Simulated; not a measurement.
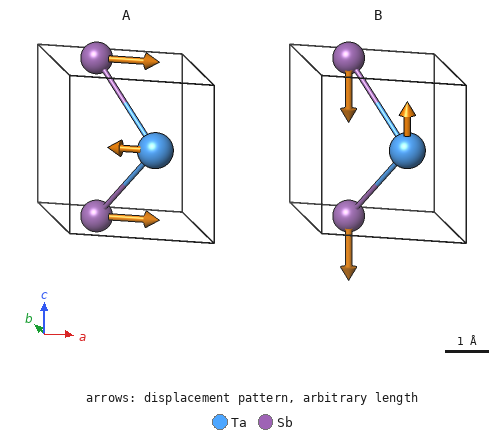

Modes of a crystal of TaSb (a generated structure), space group P-6m2 (No. 187), at the zone centre (one member of each degenerate set). Displacements are drawn as orange arrows; their common scale and sign are arbitrary. A ball-and-stick model of the cell of the calculation, seen slightly off an axis.

All numbers below come from DFT PBEsol, scalar-relativistic, plane waves, PAW.

The frequencies depend somewhat on the k-mesh and the smearing.

Give the symmetry species and the selection rules of each.

Answer. A is E′, infrared- and Raman-active by symmetry (192 cm⁻¹). B is A₂″, infrared-active by symmetry (214 cm⁻¹). In a metal the free carriers screen the infrared response.

Run time: the PBEsol phonon run behind this took 2.3 min of wall time on one thread (processor not recorded). The program was a development build.
